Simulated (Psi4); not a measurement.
**ZrCl4 (zirconium tetrachloride): BLYP/def2-SVP (core potential)**

Aim: the vertical singlet–triplet gap of ZrCl4 (zirconium tetrachloride) at BLYP/def2-SVP (core potential), from 2 runs. 

The calculation is run with Psi4 1.11.

12 further runs of the same task are left out: 11 that didn't finish, 1 set aside as unsound or not needed.

## Step 1: The molecule

ZrCl4: 5 atoms, total charge 0, spin state singlet. SMILES: `Cl[Zr](Cl)(Cl)Cl`. Geometry: relaxed at PBE0-D4/def2-TZVP.

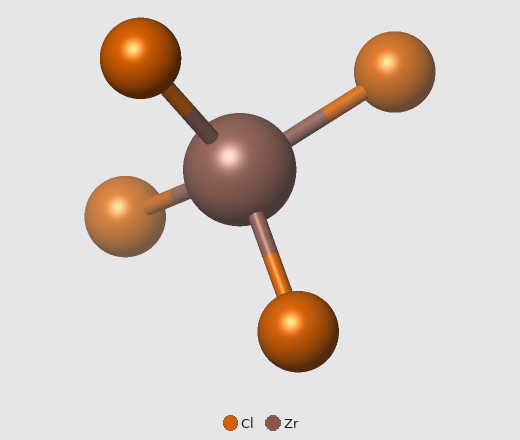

The structure, seen from a chosen angle (chlorine orange, zirconium brown).

## Step 2: A single-point energy at BLYP/def2-SVP (core potential)

Contents of input.inp:

```
memory 2.2 GB

molecule molecule1 {
  0 1
  Cl    -0.20781318    -0.43614879     4.34979049
  Zr     0.00003779     0.00000000    -0.00003779
  Cl     2.92038275    -2.83311520    -1.61242771
  Cl    -3.93393736    -0.81273341    -1.73714964
  Cl     1.22129220     4.08201630    -1.00017535
  units bohr
  symmetry c1
}

set {
  basis                def2-SVP
  puream               true
  e_convergence        1e-09
  d_convergence        1e-08
  scf_type             pk
  dft_radial_points    99
  dft_spherical_points 590
}

e_tot, wfn = energy('blyp', return_wfn=True)
oeprop(wfn, 'MULLIKEN_CHARGES', 'QUADRUPOLE', 'LOWDIN_CHARGES', title='BLYP')
print_variables()
```

Started as:

```console
$ psi4 input.inp input.out -n 1
```

input.out:

```text
[...]
    !!!  WARNING: ECP capability is in beta. Please check occupations closely.  !!!
[...]
  Running in c1 symmetry.
[...]
  Nuclear repulsion =  429.068128173606624
[...]
  Multiplicity = 1
[...]
  Nalpha       = 40
  Nbeta        = 40
[...]
    Number of basis functions: 103
[...]
   @RKS iter   1: -1887.39797212618714   -5.24999e-01   5.50396e-03 DIIS/ADIIS
[...]
   @RKS iter  12: -1887.55650734745791   -2.50111e-12   4.02449e-09 DIIS
[...]
    Orbital Energies [Eh]
    ---------------------
    Doubly Occupied:
       1A   -100.719900     2A   -100.719854     3A   -100.719851
       4A   -100.719850     5A     -9.187490     6A     -9.187452
       7A     -9.187449     8A     -9.187448     9A     -7.020516
      10A     -7.020492    11A     -7.020488    12A     -7.020486
      13A     -7.018239    14A     -7.018239    15A     -7.018221
      16A     -7.018220    17A     -7.018219    18A     -7.018203
      19A     -7.018202    20A     -7.018201    21A     -2.072752
      22A     -1.246028    23A     -1.246028    24A     -1.246027
      25A     -0.747863    26A     -0.738500    27A     -0.738498
      28A     -0.738497    29A     -0.352889    30A     -0.346697
      31A     -0.346695    32A     -0.346694    33A     -0.331408
      34A     -0.331408    35A     -0.312296    36A     -0.312295
[...]
  @RKS Final Energy: -1887.55650734745791
   => Energetics <=
    Nuclear Repulsion Energy =            429.0681281736066239
    One-Electron Energy =               -3475.6676757790319243
    Two-Electron Energy =                1277.9758915584325223
    DFT Exchange-Correlation Energy =    -118.9328513004649892
    Empirical Dispersion Energy =           0.0000000000000000
    VV10 Nonlocal Energy =                  0.0000000000000000
    Total Energy =                      -1887.5565073474579094
[...]
 Multipole Moments:
 ------------------------------------------------------------------------------------
     Multipole            Electronic (a.u.)      Nuclear  (a.u.)        Total (a.u.)
 ------------------------------------------------------------------------------------
 L = 1.  Multiply by 2.5417464519 to convert [e a0] to [Debye]
 Dipole X            :          0.0011195           -0.0010941            0.0000254
 Dipole Y            :         -0.0000830            0.0000912            0.0000082
 Dipole Z            :         -0.0008966            0.0009117            0.0000152
 Magnitude           :                                                    0.0000307
 L = 2.  Multiply by 1.3450342976 to convert [e a0^2] to [Debye ang]
 Quadrupole XX       :       -489.6822394          434.1670718          -55.5151676
 Quadrupole XY       :          0.0097971           -0.0096271            0.0001700
[...]
  Mulliken Charges: (a.u.)
   Center  Symbol    Alpha    Beta     Spin     Total
       1    CL     8.57640  8.57640  0.00000 -0.15280
       2    ZR     5.69437  5.69437  0.00000  0.61127
       3    CL     8.57641  8.57641  0.00000 -0.15283
       4    CL     8.57641  8.57641  0.00000 -0.15282
       5    CL     8.57641  8.57641  0.00000 -0.15282
   Total alpha = 40.00000, Total beta = 40.00000, Total charge = -0.00000
  Lowdin Charges: (a.u.)
   Center  Symbol    Alpha    Beta     Spin     Total
       1    CL     8.40549  8.40549  0.00000  0.18903
[...]
```

Wall time 14 s (1 thread of Intel Xeon Platinum 8259CL at 2.50GHz (Skylake/Cascade Lake), shared host); peak memory 0.97 GiB.

## Step 3: The triplet: energy and forces at UBLYP/def2-SVP (core potential)

Contents of run.py:

```python
import psi4

psi4.set_memory('2200 MB')
psi4.set_num_threads(1)
psi4.set_output_file('psi4.out', False)

m = psi4.geometry("""
0 3
Cl    -0.20781318    -0.43614879     4.34979049
Zr     0.00003779     0.00000000    -0.00003779
Cl     2.92038275    -2.83311520    -1.61242771
Cl    -3.93393736    -0.81273341    -1.73714964
Cl     1.22129220     4.08201630    -1.00017535
units au
symmetry c1
""")

psi4.set_options({
    'basis': 'def2-SVP',
    'reference': 'uks',
    'puream': True,
    'e_convergence': 1e-09,
    'd_convergence': 1e-08,
    'scf_type': 'pk',
    'dft_radial_points': 99,
    'dft_spherical_points': 590,
    'maxiter': 100,
})

e_tot, wfn = psi4.gradient('blyp', molecule=m, return_wfn=True)
print('gradient / Eh bohr^-1')
print(e_tot.np.round(6))
print(f'energy = {wfn.energy():.10f} Eh')
```

Started as:

```console
$ python run.py
```

psi4.out:

```text
[...]
    !!!  WARNING: ECP capability is in beta. Please check occupations closely.  !!!
[...]
  Running in c1 symmetry.
[...]
  Nuclear repulsion =  429.068128173606624
[...]
  Multiplicity = 3
[...]
  Nalpha       = 41
  Nbeta        = 39
[...]
    Number of basis functions: 103
[...]
   @UKS iter   1: -1887.17117795497666   -2.98205e-01   5.53992e-03 ADIIS/DIIS
[...]
   @UKS iter  25: -1887.36895405407518   -3.52429e-11   7.88077e-09 DIIS
[...]
   @S^2 Observed:                2.001810075E+00
[...]
    Orbital Energies [Eh]
    ---------------------
    Alpha Occupied:
       1A   -100.723496     2A   -100.723448     3A   -100.723447
       4A   -100.723446     5A     -9.190851     6A     -9.190811
       7A     -9.190810     8A     -9.190809     9A     -7.025473
      10A     -7.025450    11A     -7.025449    12A     -7.025435
      13A     -7.022130    14A     -7.022106    15A     -7.022104
      16A     -7.022102    17A     -7.020465    18A     -7.020447
      19A     -7.020433    20A     -7.020432    21A     -2.006209
      22A     -1.193730    23A     -1.182716    24A     -1.182715
      25A     -0.751658    26A     -0.741863    27A     -0.741862
      28A     -0.741804    29A     -0.347507    30A     -0.340093
      31A     -0.340093    32A     -0.338210    33A     -0.334715
      34A     -0.327714    35A     -0.318548    36A     -0.318548
[...]
  @UKS Final Energy: -1887.36895405407518
   => Energetics <=
    Nuclear Repulsion Energy =            429.0681281736066239
    One-Electron Energy =               -3476.0231041777637984
    Two-Electron Energy =                1278.5827106849988013
    DFT Exchange-Correlation Energy =    -118.9966887349166029
    Empirical Dispersion Energy =           0.0000000000000000
    VV10 Nonlocal Energy =                  0.0000000000000000
    Total Energy =                      -1887.3689540540751750
[...]
 Multipole Moments:
 ------------------------------------------------------------------------------------
     Multipole            Electronic (a.u.)      Nuclear  (a.u.)        Total (a.u.)
 ------------------------------------------------------------------------------------
 L = 1.  Multiply by 2.5417464519 to convert [e a0] to [Debye]
 Dipole X            :          0.0011192           -0.0010941            0.0000251
 Dipole Y            :         -0.0000755            0.0000912            0.0000157
 Dipole Z            :         -0.0009480            0.0009117           -0.0000363
 Magnitude           :                                                    0.0000468
[...]
  -Total Gradient:
     Atom            X                  Y                   Z
    ------   -----------------  -----------------  -----------------
       1        0.003520822187     0.004801678617    -0.045062890493
       2       -0.000006372633     0.000000644558     0.000003758680
       3       -0.031061916258     0.028336538405     0.017256962727
       4        0.041384111320     0.008698506565     0.016745625734
       5       -0.013771545854    -0.041882016478     0.011081856358
[...]
```

On the terminal:

```text
gradient / Eh bohr^-1
[[ 3.5210e-03  4.8020e-03 -4.5063e-02]
 [-6.0000e-06  1.0000e-06  4.0000e-06]
 [-3.1062e-02  2.8337e-02  1.7257e-02]
 [ 4.1384e-02  8.6990e-03  1.6746e-02]
 [-1.3772e-02 -4.1882e-02  1.1082e-02]]
energy = -1887.3689540541 Eh
```

It took 47 s on 1 thread of Intel Xeon Platinum 8259CL at 2.50GHz (Skylake/Cascade Lake), shared host; peak memory 0.97 GiB.

## Step 4: What came out

At BLYP/def2-SVP (core potential):

| quantity | value |
| --- | --- |
| singlet: total energy | -1887.55651 Eh |
| singlet: dipole moment | 0.00 D |
| singlet: HOMO energy | -8.00 eV |
| singlet: LUMO energy | -3.07 eV |
| singlet: HOMO–LUMO gap | 4.93 eV |
| triplet: total energy | -1887.36895 Eh |
| triplet: dipole moment | 0.00 D |
| triplet: HOMO energy (highest over α and β) | -2.46 eV |
| triplet: ⟨S²⟩ | 2.002 |
| triplet: largest force on an atom | 2.339 eV/Å |
| vertical energy of the triplet above the singlet | 5.104 eV |

What this shows: At this shape the triplet lies 5.10 eV (118 kcal/mol) above the singlet.
